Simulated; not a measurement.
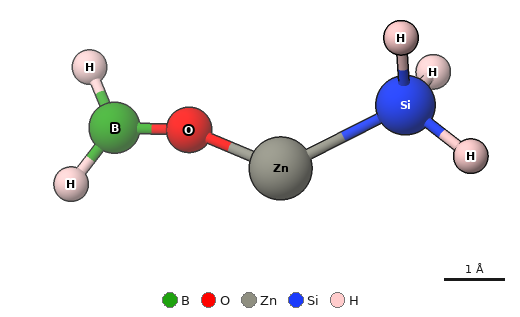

ZnBSiH5O, before the relaxation. The picture is a ball-and-stick view, seen at a tilt.

The start comes from GFN2-xTB.

The calculation used RKS PBE0-D4/def2-TZVP.

The input:
```yaml
crystal:
  periodic: [false, false, false]
  atoms:
    - {symbol: B, position_ang: [1.259260, 2.236300, -0.989740]}
    - {symbol: O, position_ang: [0.730370, 1.099190, -0.610770]}
    - {symbol: Zn, position_ang: [0.443140, -0.670420, -0.500230]}
    - {symbol: Si, position_ang: [-1.073490, -1.855020, 0.848420]}
    - {symbol: H, position_ang: [0.837580, 3.244560, -0.519100]}
    - {symbol: H, position_ang: [2.144400, 2.298000, -1.783300]}
    - {symbol: H, position_ang: [-2.465640, -1.546020, 0.496410]}
    - {symbol: H, position_ang: [-0.966320, -3.315390, 0.796000]}
    - {symbol: H, position_ang: [-0.909290, -1.491190, 2.262300]}
basis:
  gaussian: {orbitals: def2-TZVP}
hamiltonian: {xc: pbe0, dispersion: d4}
relax: {f_tol: 0.005, max_steps: 150}
```

Run as
```bash
dft run in.yaml --threads 4 --pin off --events-out ev --progress --plain --max-ram 10444MiB
```

Q: Predict the outcome.

A: The largest move after the best rigid fit is that of Zn3, 1.31 Å. By element the largest moves are Zn 1.31 Å, H 1.00 Å, O 0.90 Å, B 0.11 Å, Si 0.06 Å. Near-neighbour distances that change, for instance: B1–O2 1.310 → 1.334 Å, Si4–H7 1.469 → 1.488 Å, B1–H5 1.190 → 1.207 Å, Zn3–Si4 2.350 → 2.341 Å. Among the angles between lasting bonds that change: O2–Zn3–Si4 129.4° → 176.7°, B1–O2–Zn3 159.6° → 130.7°, Zn3–Si4–H8 115.8° → 110.5°. The energy falls by 47.9 kJ/mol in 15 accepted moves (17 points after the start). Largest force component: 0.72 eV/Å at the start, 0.0011 eV/Å at the end. The line search rejected the trial steps at points 8, 12 of the run, counted from 0. The run took 72 s on 4 threads of AMD EPYC 7R13 (shared host).

Step by step:

```
step  E − E(0), kJ/mol  largest force component, eV/Å      note
   0              0.00                         0.7181          
   1            -18.09                         0.5572          
   2            -25.82                         0.4236          
   3            -35.32                         0.2243          
   4            -40.26                         0.1237          
   5            -42.90                         0.2933          
   6            -45.28                         0.1360          
   7            -45.65                         0.3667          
   8            -43.74                         0.6793  rejected
   9            -46.95                         0.1077          
  10            -47.49                         0.0546          
  11            -47.62                         0.2677          
  12            -47.49                         0.2812  rejected
  13            -47.85                         0.0361          
  14            -47.86                         0.0450          
  15            -47.87                         0.0162          
  16            -47.87                         0.0119          
  17            -47.88                         0.0011
```

Final geometry:

```xyz
9

B     1.3287    2.1971   -1.0624
O     0.3641    1.8208   -0.2211
Zn   -0.2363    0.1812    0.2206
Si   -1.1034   -1.8916    0.8783
H     1.5580    3.3744   -1.2013
H     1.9782    1.3847   -1.6890
H    -2.5303   -2.0158    0.4759
H    -0.3405   -3.0001    0.2439
H    -1.0185   -2.0508    2.3552
```

The end point in the same view:

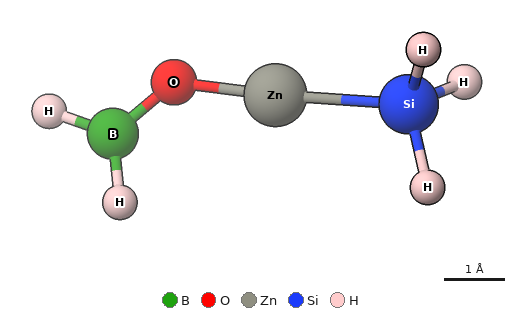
